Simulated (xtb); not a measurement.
## Run report: SiBr2Cl2, geometry relaxation (part 1 of 2)

- system: SiBr2Cl2
- method: GFN0-xTB (xtb 6.7.1)

The geometry comes from this level: GFN2-xTB.

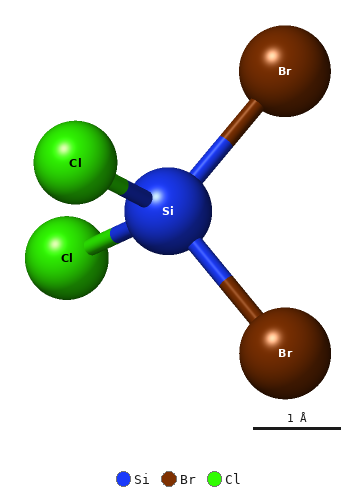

The structure as given in the input (ball-and-stick view, seen at a tilt).

Input file (coord)
```
$coord
     -0.141483794951      0.000377945225     -0.098889368102  si
      0.075966990210     -0.033863892153      4.051346044063  br
      3.833044882146      0.020654706542     -1.314795848470  br
     -1.891464672660      3.151250593642     -1.292138032235  cl
     -1.876063404745     -3.138419353256     -1.345522795256  cl
$end
```

Run on 1 thread of Arm Neoverse N1, 60 GiB of memory available, shared host.

Command:
```bash
xtb coord --ohess tight -c 0 --gfn 0 | tee run.log
```

The program's output
```
* xtb version 6.7.1
   ID    Z sym.   atoms
    1   14 si     1
    2   35 br     2, 3
    3   17 cl     4, 5

           -------------------------------------------------
          |                Calculation Setup                |
           -------------------------------------------------

          program call               : xtb coord --ohess tight -c 0 --gfn 0
          coordinate file            : coord
          omp threads                :                     1

           -------------------------------------------------
          |                 G F N 0 - x T B                 |
           -------------------------------------------------

      * Hamiltonian:
        H0-scaling (s, p, d)           2.000000    2.486800    2.270000
        zeta-weighting                 1.000000
      * Dispersion:
        s8                             2.850000
        a1                             0.800000
        a2                             4.600000
        s9                             0.000000
      * Repulsion:
        kExp                           1.500000
        rExp                           1.000000
      * Coulomb:
        alpha                          0.000000
        third order                    atomic
        anisotropic                    false
      * Polar bond correction:
        rad-shift                      0.053700
        strength                      -0.012900
        en-exp                         3.484700
        en-scale                       0.509700

          ...................................................
          :                      SETUP                      :
          :.................................................:
          :  # basis functions                  50          :
          :  # atomic orbitals                  45          :
          :  # shells                           15          :
          :  # electrons                        32          :
          :  electronic temp.          300.0000000     K    :
          :  accuracy                    1.0000000          :
          :  -> integral cutoff          0.2500000E+02      :
          :  -> integral neglect         0.1000000E-07      :
          ...................................................
  Checking positiv definite overlap ...  done.

         #    Occupation            Energy/Eh            Energy/eV
      -------------------------------------------------------------
         1        2.0000           -0.9724926             -26.4629
       ...           ...                  ...                  ...
        10        2.0000           -0.4528409             -12.3224
        11        2.0000           -0.4499121             -12.2427
        12        2.0000           -0.4340199             -11.8103
        13        2.0000           -0.4329848             -11.7821
        14        2.0000           -0.4276595             -11.6372
        15        2.0000           -0.4251672             -11.5694
        16        2.0000           -0.4187407             -11.3945 (HOMO)
        17                         -0.2270628              -6.1787 (LUMO)
        18                         -0.2147436              -5.8435
        19                         -0.2056767              -5.5967
        20                         -0.1426543              -3.8818
        21                         -0.0798917              -2.1740
       ...                                ...                  ...
        45                          0.8704048              23.6849
      -------------------------------------------------------------
                  HL-Gap            0.1916779 Eh            5.2158 eV
             Fermi-level            0.0000000 Eh            0.0000 eV

 EHT (total)                   0 d,  0 h,  0 min,  0.005 sec
 EHT setup                      ...        0 min,  0.000 sec (  1.817%)
 Coordination number            ...        0 min,  0.000 sec (  0.386%)
 EEQ model density              ...        0 min,  0.000 sec (  0.495%)
 D4 Dispersion                  ...        0 min,  0.000 sec (  2.290%)
 Integral evaluation            ...        0 min,  0.001 sec ( 27.634%)
 Cholesky factorization         ...        0 min,  0.000 sec (  1.529%)
 Zeroth order Hamiltonian       ...        0 min,  0.001 sec ( 15.818%)
 Gradient calculation           ...        0 min,  0.002 sec ( 47.112%)

         :::::::::::::::::::::::::::::::::::::::::::::::::::::
         ::                     SUMMARY                     ::
         :::::::::::::::::::::::::::::::::::::::::::::::::::::
         :: total energy             -17.797898225188 Eh    ::
         :: gradient norm              0.032041290847 Eh/a0 ::
         :: HOMO-LUMO gap              5.215821275686 eV    ::
         ::.................................................::
         :: H0 energy                -17.748452197622 Eh    ::
         :: repulsion energy           0.049306649129 Eh    ::
         :: electrostat energy        -0.096338052994 Eh    ::
         :: -> Gsolv                   0.000000000000 Eh    ::
         ::    -> Gsasa                0.000000000000 Eh    ::
         ::    -> Gshift               0.000000000000 Eh    ::
         :: dispersion energy         -0.002414623701 Eh    ::
         :: short-range corr.          0.000000000000 Eh    ::
         :: add. restraining           0.000000000000 Eh    ::
         :: total charge               0.000000000000 e     ::
         :::::::::::::::::::::::::::::::::::::::::::::::::::::

      -----------------------------------------------------------
     |                   =====================                   |
     |                        A N C O P T                        |
     |                   =====================                   |
     |               Approximate Normal Coordinate               |
     |                Rational Function Optimizer                |
      -----------------------------------------------------------

          ...................................................
          :                      SETUP                      :
          :.................................................:
          :   optimization level             tight          :
          :   max. optcycles                   200          :
          :   ANC micro-cycles                  20          :
          :   degrees of freedom                 9          :
          :.................................................:
          :   RF solver                   davidson          :
          :   write xtbopt.log                true          :
          :   linear?                        false          :
          :   energy convergence         0.1000000E-05 Eh   :
          :   grad. convergence          0.8000000E-03 Eh/α :
          :   maximum RF displ.          1.0000000          :
          :   Hlow (freq-cutoff)         0.1000000E-01      :
          :   Hmax (freq-cutoff)         5.0000000          :
          :   S6 in model hess.         20.0000000          :
          ...................................................

generating ANC from exact Hessian ...
Using Lindh-Hessian (1995)
 Shifting diagonal of input Hessian by    1.2150808475083945E-002
 Lowest  eigenvalues of input Hessian
    0.010000    0.000000    0.000000    0.000000    0.000000    0.000000
    0.000000    0.013328    0.014337    0.014404    0.017101    0.114595
    0.195962    0.344644    0.441328
 Highest eigenvalues
    0.014404    0.017101    0.114595    0.195962    0.344644    0.441328

........................................................................
.............................. CYCLE    1 ..............................
........................................................................
     Diagonalization            ...        0 min,  0.001 sec
 * total energy  :   -17.7978982 Eh     change        0.0000000E+00 Eh
   gradient norm :     0.0320413 Eh/α   predicted     0.0000000E+00 (   0.00%)
   displ. norm   :     0.4370133 α      lambda       -0.1051585E-01
   maximum displ.:     0.3248494 α      in ANC's #1, #6, #5, ...

........................................................................
.............................. CYCLE    2 ..............................
........................................................................
     Diagonalization            ...        0 min,  0.001 sec
 * total energy  :   -17.8004297 Eh     change       -0.2531497E-02 Eh
   gradient norm :     0.0132669 Eh/α   predicted    -0.6262082E-02 ( 147.37%)
   displ. norm   :     0.1583529 α      lambda       -0.1376505E-02
   maximum displ.:     0.1087869 α      in ANC's #5, #1, #6, ...

........................................................................
.............................. CYCLE    3 ..............................
........................................................................
     Diagonalization            ...        0 min,  0.000 sec
 * total energy  :   -17.8012088 Eh     change       -0.7790491E-03 Eh
   gradient norm :     0.0042175 Eh/α   predicted    -0.7055122E-03 (  -9.44%)
   displ. norm   :     0.0590106 α      lambda       -0.1843244E-03
   maximum displ.:     0.0433984 α      in ANC's #6, #1, #5, ...

........................................................................
.............................. CYCLE    4 ..............................
........................................................................
     Diagonalization            ...        0 min,  0.000 sec
 * total energy  :   -17.8012580 Eh     change       -0.4919995E-04 Eh
   gradient norm :     0.0024351 Eh/α   predicted    -0.9248282E-04 (  87.97%)
   displ. norm   :     0.0223522 α      lambda       -0.3802860E-04
   maximum displ.:     0.0151365 α      in ANC's #1, #6, #5, ...

........................................................................
.............................. CYCLE    5 ..............................
........................................................................
     Diagonalization            ...        0 min,  0.000 sec
 * total energy  :   -17.8012779 Eh     change       -0.1996190E-04 Eh
   gradient norm :     0.0005041 Eh/α   predicted    -0.1902238E-04 (  -4.71%)
   displ. norm   :     0.0038626 α      lambda       -0.1001247E-05
   maximum displ.:     0.0025992 α      in ANC's #8, #1, #5, ...

........................................................................
.............................. CYCLE    6 ..............................
........................................................................
     Diagonalization            ...        0 min,  0.000 sec
 * total energy  :   -17.8012786 Eh     change       -0.6809442E-06 Eh
   gradient norm :     0.0000655 Eh/α   predicted    -0.5017065E-06 ( -26.32%)
   displ. norm   :     0.0006404 α      lambda       -0.2357443E-07
   maximum displ.:     0.0005168 α      in ANC's #6, #5, #8, ...

   *** GEOMETRY OPTIMIZATION CONVERGED AFTER 6 ITERATIONS ***

------------------------------------------------------------------------
 total energy gain   :        -0.0033804 Eh       -2.1212 kcal/mol
 total RMSD          :         0.1350659 a0        0.0715 Å
 total power (kW/mol):        -1.4792015 (step) -347.1766 (real)
------------------------------------------------------------------------

 ANCopt (total)                0 d,  0 h,  0 min,  0.026 sec
 optimizer setup                ...        0 min,  0.000 sec (  0.320%)
 model hessian                  ...        0 min,  0.000 sec (  0.410%)
 ANC generation                 ...        0 min,  0.000 sec (  0.399%)
 coordinate transformation      ...        0 min,  0.000 sec (  0.187%)
 single point calculation       ...        0 min,  0.024 sec ( 92.967%)
 optimization log               ...        0 min,  0.000 sec (  1.800%)
 hessian update                 ...        0 min,  0.000 sec (  0.360%)
 rational function              ...        0 min,  0.000 sec (  1.809%)

================
 final structure:
================
$coord
       -0.08585397330537        0.00028310991847       -0.06010355546445      si
       -0.05588501837485       -0.03569406275115        4.21043214647897      br
        3.93730587227089        0.02236409272610       -1.49306490092663      br
       -1.90559906197754        3.16979559755155       -1.30190327649790      cl
       -1.88996781861313       -3.15674873744497       -1.35536041359000      cl
$end

 Bond Distances (Angstroems)
 ---------------------------
Si1-Br2=2.2600       Si1-Br3=2.2600       Si1-Cl4=2.0426       Si1-Cl5=2.0426       Br2-Si1=2.2600       Br3-Si1=2.2600
Cl4-Si1=2.0426       Cl5-Si1=2.0426
 Cl Si Rav=2.0426 sigma=0.0000  Rmin=2.0426  Rmax=2.0426     2
 Br Si Rav=2.2600 sigma=0.0000  Rmin=2.2600  Rmax=2.2600     2

 selected bond angles (degree)
 --------------------
Br3-Si1-Br2=109.20             Cl4-Si1-Br2=109.39             Cl4-Si1-Br3=109.39             Cl5-Si1-Br2=109.39
Cl5-Si1-Br3=109.39             Cl5-Si1-Cl4=110.08

 selected dihedral angles (degree)
 ---------------------------------

           -------------------------------------------------
          |                Final Singlepoint                |
           -------------------------------------------------

          ...................................................
          :                      SETUP                      :
          :.................................................:
          :  # basis functions                  50          :
          :  # atomic orbitals                  45          :
          :  # shells                           15          :
          :  # electrons                        32          :
          :  electronic temp.          300.0000000     K    :
          :  accuracy                    1.0000000          :
          :  -> integral cutoff          0.2500000E+02      :
          :  -> integral neglect         0.1000000E-07      :
          ...................................................
  Checking positiv definite overlap ...  done.
```

Cost: the xtb run behind this (5 atoms in its input) took 0.2 s of wall time on one thread of Arm Neoverse N1. The machine was shared with other jobs.
